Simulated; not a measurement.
# Run report: ZnH3ClO3, nudged elastic band

The run: nudged elastic band of ZnH3ClO3. Method and program: RKS PBE/def2-SVP.

It belongs to a series of runs on one base structure; here: band between the two ends.

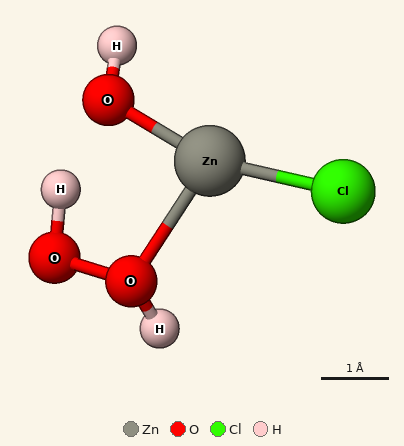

Fig. 1: The starting structure (ball-and-stick view, seen at a tilt). Sticks mark near contacts. Bond lengths as drawn: Cl–Zn 2.13 Å, H–O 0.97 to 1.03 Å, O–O 1.46 Å and O–Zn 1.84 to 2.17 Å.

Input file:
```yaml
crystal:
  periodic: [false, false, false]
  atoms:
    - { symbol: Zn, position_ang: [-0.720672, 0.168689, -0.911597] }
    - { symbol: O, position_ang: [0.921911, -0.645242, -1.033885] }
    - { symbol: Cl, position_ang: [-2.523781, 1.181852, -1.401008] }
    - { symbol: H, position_ang: [1.17682, -0.533508, 0.545449] }
    - { symbol: O, position_ang: [0.879981, -0.370145, 1.514322] }
    - { symbol: O, position_ang: [-0.536565, -0.133343, 1.225303] }
    - { symbol: H, position_ang: [1.524388, -0.318314, -1.724001] }
    - { symbol: H, position_ang: [-0.722082, 0.650009, 1.785314] }
basis:
  gaussian: { orbitals: def2-SVP }
hamiltonian:
  xc: pbe
neb:
  order_check: false
  images: 5
  f_tol: 0.05
  max_iterations: 60
  final_atoms:
    - { symbol: Zn, position_ang: [-0.62056189, 0.54940661, -0.4860665] }
    - { symbol: O, position_ang: [0.88686108, -0.87463162, -1.01274911] }
    - { symbol: Cl, position_ang: [-2.21878526, 1.1991404, -1.72648337] }
    - { symbol: H, position_ang: [1.25419525, -0.56244337, -0.12816561] }
    - { symbol: O, position_ang: [0.49869399, 0.60578422, 1.07575398] }
    - { symbol: O, position_ang: [-0.48080292, -0.41033163, 1.61018005] }
    - { symbol: H, position_ang: [1.53735874, -0.60715084, -1.69006345] }
    - { symbol: H, position_ang: [-0.85695898, 0.10022423, 2.35749102] }
  initial_path:
    images:
      - { positions_ang: [[-0.720672, 0.168689, -0.911597], [0.921911, -0.645242, -1.033885], [-2.523781, 1.181852, -1.401008], [1.17682, -0.533508, 0.545449], [0.879981, -0.370145, 1.514322], [-0.536565, -0.133343, 1.225303], [1.524388, -0.318314, -1.724001], [-0.722082, 0.650009, 1.785314]] }
      - { positions_ang: [[-0.65455229, 0.31778352, -0.91783624], [0.9489077, -0.74991703, -1.03483944], [-2.52163116, 1.17758789, -1.31112043], [1.12884601, -0.49517271, 0.40335949], [0.78600087, -0.09733196, 1.32723205], [-0.5737332, -0.15230752, 1.24417966], [1.62996254, -0.46443629, -1.63338705], [-0.74380048, 0.4637921, 1.92230896]] }
      - { positions_ang: [[-0.58843257, 0.46687804, -0.92407548], [0.9759044, -0.85459206, -1.03579387], [-2.51948131, 1.17332378, -1.22123285], [1.08087202, -0.45683743, 0.26126997], [0.69202075, 0.17548108, 1.1401421], [-0.6109014, -0.17127203, 1.26305631], [1.73553709, -0.61055858, -1.54277311], [-0.76551896, 0.27757519, 2.05930392]] }
      - { positions_ang: [[-0.52231286, 0.61597256, -0.93031472], [1.00290109, -0.9592671, -1.03674831], [-2.51733147, 1.16905967, -1.13134528], [1.03289803, -0.41850214, 0.11918046], [0.59804062, 0.44829412, 0.95305215], [-0.6480696, -0.19023655, 1.28193297], [1.84111163, -0.75668087, -1.45215916], [-0.78723745, 0.09135829, 2.19629888]] }
      - { positions_ang: [[-0.55506254, 0.59378391, -0.78223198], [0.96422109, -0.93105527, -1.02874857], [-2.41781607, 1.17908658, -1.32972464], [1.10666377, -0.46648255, 0.03673177], [0.56492508, 0.50079082, 0.99395276], [-0.59231404, -0.26360158, 1.39134866], [1.73986066, -0.70683752, -1.53146059], [-0.81047796, 0.0943136, 2.25002959]] }
      - { positions_ang: [[-0.58781222, 0.57159526, -0.63414924], [0.92554108, -0.90284344, -1.02074884], [-2.31830066, 1.18911349, -1.52810401], [1.18042951, -0.51446296, -0.04571692], [0.53180954, 0.55328752, 1.03485337], [-0.53655848, -0.33696661, 1.50076435], [1.6386097, -0.65699418, -1.61076202], [-0.83371847, 0.09726891, 2.3037603]] }
      - { positions_ang: [[-0.62056189, 0.54940661, -0.4860665], [0.88686108, -0.87463162, -1.01274911], [-2.21878526, 1.1991404, -1.72648337], [1.25419525, -0.56244337, -0.12816561], [0.49869399, 0.60578422, 1.07575398], [-0.48080292, -0.41033163, 1.61018005], [1.53735874, -0.60715084, -1.69006345], [-0.85695898, 0.10022423, 2.35749102]] }
```

Hardware: 2 threads of Arm Neoverse V1, 24 GiB of memory available, shared host.

Launch command:
```bash
dft run input.yaml --threads 2 --pin off --max-ram 3072MiB --backend cpu --events-out ev --progress --plain --runs-dir out
```

Log:
```
Engine: dft, aarch64-unknown-linux-gnu
Functional definition: PBE
  parameter kappa = 0.804
  parameter beta = 0.06672455060314922
  exchange = pbe_x(kappa = kappa, mu = beta*pi^2/3)
  correlation = pbe_c(beta = beta)
1156 factors; their error is unknown
mean field evaluation 1: about -67087.1035 eV, gradient 7.9e1 eV
mean field evaluation 2: about -67004.8415 eV, gradient 2.0e2 eV
mean field evaluation 4: about -67096.9653 eV, gradient 1.9e1 eV
mean field evaluation 8: about -67097.5409 eV, gradient 2.8e-1 eV
mean field evaluation 16: about -67097.4863 eV, gradient 4.2e-4 eV
mean field -67097.48631452 eV, -2465.7871417489 hartree, gradient 6.2e-5 eV, S^2 0.000000; 0 other end points of the search recorded, 0 dependent functions left out
the calculation of the forces begins
reference -67097.48635751 eV, -2465.7871433286 hartree; 37, 37 occupied and 69, 69 virtual orbitals, 1156 factors
1156 factors; their error is unknown
mean field evaluation 32: about -67097.3449 eV, gradient 1.7e-3 eV
mean field -67097.34487387 eV, -2465.7819439009 hartree, gradient 5.4e-5 eV, S^2 0.000000; 0 other end points of the search recorded, 0 dependent functions left out
[... from here on the field's lines of each further geometry are left out, up to the last ...]
NEB iter   1: max|band force component| = 5.237e0 eV/Å  barrier→ = 1.0683 eV  barrier← = 0.9269 eV  Δτ_max = 0.2000 Å  (192 SCF iters)
NEB iter   2: max|band force component| = 2.397e0 eV/Å  barrier→ = 0.5004 eV  barrier← = 0.3590 eV  Δτ_max = 0.2000 Å  (157 SCF iters)
NEB iter   3: max|band force component| = 1.301e0 eV/Å  barrier→ = 0.3796 eV  barrier← = 0.2381 eV  Δτ_max = 0.2000 Å  (162 SCF iters)
NEB iter   4: max|band force component| = 7.132e-1 eV/Å  barrier→ = 0.3063 eV  barrier← = 0.1649 eV  Δτ_max = 0.0462 Å  (157 SCF iters)
NEB iter   5: max|band force component| = 3.033e-1 eV/Å  barrier→ = 0.2876 eV  barrier← = 0.1462 eV  CI = image 4  Δτ_max = 0.1166 Å  (143 SCF iters)
NEB iter   6: max|band force component| = 3.024e-1 eV/Å  barrier→ = 0.2940 eV  barrier← = 0.1526 eV  CI = image 4  Δτ_max = 0.0890 Å  (146 SCF iters)
NEB iter   7: max|band force component| = 1.527e-1 eV/Å  barrier→ = 0.2914 eV  barrier← = 0.1499 eV  CI = image 4  Δτ_max = 0.0222 Å  (143 SCF iters)
NEB iter   8: max|band force component| = 1.453e-1 eV/Å  barrier→ = 0.2906 eV  barrier← = 0.1492 eV  CI = image 4  Δτ_max = 0.0125 Å  (147 SCF iters)
NEB iter   9: max|band force component| = 5.522e-2 eV/Å  barrier→ = 0.2905 eV  barrier← = 0.1491 eV  CI = image 4  Δτ_max = 0.0041 Å  (142 SCF iters)
the calculation of the forces begins
reference -67097.31029092 eV, -2465.7806730009 hartree; 37, 37 occupied and 69, 69 virtual orbitals, 1156 factors
1156 factors; their error is unknown
mean field -67097.19583983 eV, -2465.7764670010 hartree, gradient 1.6e-5 eV, S^2 0.000000; 1 other end points of the search recorded, 0 dependent functions left out
the calculation of the forces begins
reference -67097.19588437 eV, -2465.7764686378 hartree; 37, 37 occupied and 69, 69 virtual orbitals, 1156 factors
NEB iter  10: max|band force component| = 1.599e-2 eV/Å  barrier→ = 0.2905 eV  barrier← = 0.1490 eV  CI = image 4  Δτ_max = 0.0000 Å  (273 SCF iters)
```

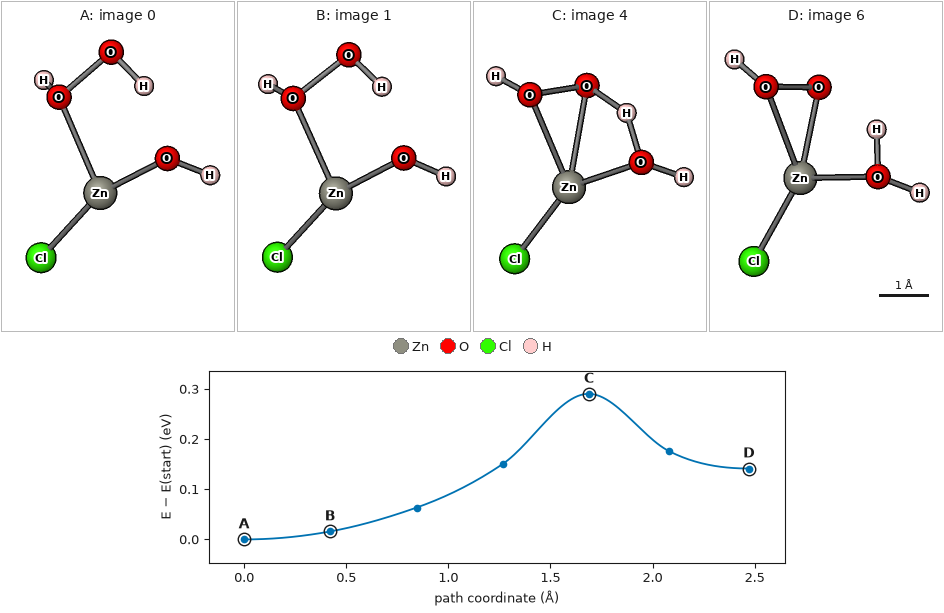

Fig. 2: Images of the last band (counted from 0; ball-and-stick, seen at a tilt) above the energy along the path; the line is a cubic interpolation that uses the forces. The highest image is number 4, 0.290 eV above the start and 0.149 eV above the end (the climbing image); the end lies 0.141 eV above the start. The path is 2.47 Å long. The band converged in 10 iterations.

```
Total energy: -67097.19588437 eV, -2465.7764686378 hartree
Atom 0 at    -0.637428     0.285839    -0.663956 Å, force     0.001743    -0.000625    -0.001325 eV/Å
Atom 1 at     0.911632    -0.892101    -0.917279 Å, force     0.016572     0.006900    -0.006985 eV/Å
Atom 2 at    -2.322857     1.316261    -1.445670 Å, force    -0.002496     0.001407     0.000528 eV/Å
Atom 3 at     1.138730    -0.315563     0.127455 Å, force    -0.000065    -0.006444    -0.009335 eV/Å
Atom 4 at     0.693574     0.479034     1.012396 Å, force    -0.001269     0.005550     0.008119 eV/Å
Atom 5 at    -0.451048    -0.415272     1.413663 Å, force     0.002175    -0.005872    -0.003756 eV/Å
Atom 6 at     1.546272    -0.621104    -1.607108 Å, force    -0.012420    -0.006360     0.008837 eV/Å
Atom 7 at    -0.878875     0.162905     2.080396 Å, force    -0.004241     0.005443     0.003918 eV/Å
Dipole moment:     0.327122    -0.049460     0.097329 e Å
this run last wrote the band of iteration 10 to [file]
```

The last band as extended XYZ (Å, eV, eV/Å):
```
8
Properties=species:S:1:pos:R:3:forces:R:3 image=0 energy=-67097.48632
Zn   -0.7207    0.1687   -0.9116   -0.0048   0.0027  -0.0018
O     0.9219   -0.6452   -1.0339    0.0135  -0.0054   0.0025
Cl   -2.5238    1.1819   -1.4010    0.0031  -0.0015   0.0021
H     1.1768   -0.5335    0.5454   -0.0042   0.0031  -0.0026
O     0.8800   -0.3701    1.5143    0.0002  -0.0025   0.0000
O    -0.5366   -0.1333    1.2253   -0.0021   0.0087   0.0005
H     1.5244   -0.3183   -1.7240   -0.0067   0.0009  -0.0005
H    -0.7221    0.6500    1.7853    0.0009  -0.0059  -0.0003
8
Properties=species:S:1:pos:R:3:forces:R:3 image=1 energy=-67097.47035
Zn   -0.7076    0.1450   -0.8985   -0.0037  -0.0005  -0.0063
O     0.9135   -0.7129   -1.0274    0.0033   0.0174  -0.0016
Cl   -2.4482    1.2773   -1.3545   -0.0187  -0.0180  -0.0030
H     1.2145   -0.4018    0.5276    0.0010  -0.0192   0.0118
O     0.9227   -0.1261    1.4722    0.0101  -0.0449   0.0186
O    -0.5228   -0.2229    1.2265   -0.0074   0.0120  -0.0109
H     1.4901   -0.4413   -1.7624    0.0027   0.0148  -0.0021
H    -0.8622    0.4825    1.8164    0.0127   0.0385  -0.0066
8
Properties=species:S:1:pos:R:3:forces:R:3 image=2 energy=-67097.42285
Zn   -0.6959    0.1203   -0.8640   -0.0180  -0.0206  -0.0229
O     0.8955   -0.8020   -1.0102    0.0053   0.0246  -0.0045
Cl   -2.3758    1.3297   -1.3477   -0.0264  -0.0211   0.0099
H     1.2153   -0.2760    0.4733    0.0207  -0.0155   0.0369
O     0.9085    0.1560    1.3570    0.0369  -0.0730   0.0692
O    -0.4922   -0.3028    1.2606   -0.0005   0.0250  -0.0325
H     1.4671   -0.5433   -1.7543   -0.0089   0.0192  -0.0252
H    -0.9225    0.3180    1.8853   -0.0090   0.0613  -0.0310
8
Properties=species:S:1:pos:R:3:forces:R:3 image=3 energy=-67097.33579
Zn   -0.6587    0.1610   -0.7999   -0.0188  -0.0968  -0.1063
O     0.8878   -0.8745   -0.9793   -0.0133   0.0060  -0.0452
Cl   -2.3290    1.3380   -1.3822   -0.0096   0.0042   0.0460
H     1.1649   -0.2178    0.3623    0.0203   0.0783   0.1790
O     0.8069    0.3798    1.1592    0.0863  -0.0683   0.0999
O    -0.4630   -0.3776    1.3310   -0.0053   0.0351  -0.0521
H     1.4940   -0.5993   -1.6906   -0.0482   0.0047  -0.0605
H    -0.9029    0.1904    1.9995   -0.0113   0.0368  -0.0608
8
Properties=species:S:1:pos:R:3:forces:R:3 image=4 energy=-67097.19584
Zn   -0.6374    0.2858   -0.6640    0.0017  -0.0006  -0.0013
O     0.9116   -0.8921   -0.9173    0.0166   0.0069  -0.0070
Cl   -2.3229    1.3163   -1.4457   -0.0025   0.0014   0.0005
H     1.1387   -0.3156    0.1275   -0.0001  -0.0064  -0.0093
O     0.6936    0.4790    1.0124   -0.0013   0.0056   0.0081
O    -0.4510   -0.4153    1.4137    0.0022  -0.0059  -0.0038
H     1.5463   -0.6211   -1.6071   -0.0124  -0.0064   0.0088
H    -0.8789    0.1629    2.0804   -0.0042   0.0054   0.0039
8
Properties=species:S:1:pos:R:3:forces:R:3 image=5 energy=-67097.31025
Zn   -0.6216    0.4396   -0.5420    0.0078   0.0942   0.0749
O     0.9191   -0.9073   -0.9450    0.0152   0.0008  -0.0214
Cl   -2.3098    1.2623   -1.5377    0.0074  -0.0305  -0.0533
H     1.2172   -0.4764   -0.0495    0.0444  -0.0984  -0.1031
O     0.5863    0.5812    1.0222   -0.0613   0.0637   0.0048
O    -0.4587   -0.4096    1.4961   -0.0108  -0.0043   0.0539
H     1.5709   -0.6315   -1.6176    0.0092  -0.0065  -0.0086
H    -0.9034    0.1416    2.1735   -0.0119  -0.0189   0.0527
8
Properties=species:S:1:pos:R:3:forces:R:3 image=6 energy=-67097.34487
Zn   -0.6206    0.5494   -0.4861   -0.0001  -0.0024   0.0063
O     0.8869   -0.8746   -1.0127   -0.0113  -0.0021   0.0036
Cl   -2.2188    1.1991   -1.7265   -0.0049   0.0021  -0.0060
H     1.2542   -0.5624   -0.1282    0.0018   0.0018  -0.0078
O     0.4987    0.6058    1.0758    0.0083   0.0076   0.0040
O    -0.4808   -0.4103    1.6102   -0.0024  -0.0140  -0.0002
H     1.5374   -0.6072   -1.6901    0.0094   0.0007   0.0010
H    -0.8570    0.1002    2.3575   -0.0007   0.0064  -0.0011
```

Summary:

| quantity | value |
| --- | --- |
| outcome | converged |
| highest image above the start | 0.290 eV |
| highest image above the end | 0.149 eV |
| wall time | 1.8 min (CPU time 3.5 min) |
| peak memory | 0.15 GiB |

Remarks:

Whether the highest image is a saddle point, and of what order, was not checked.
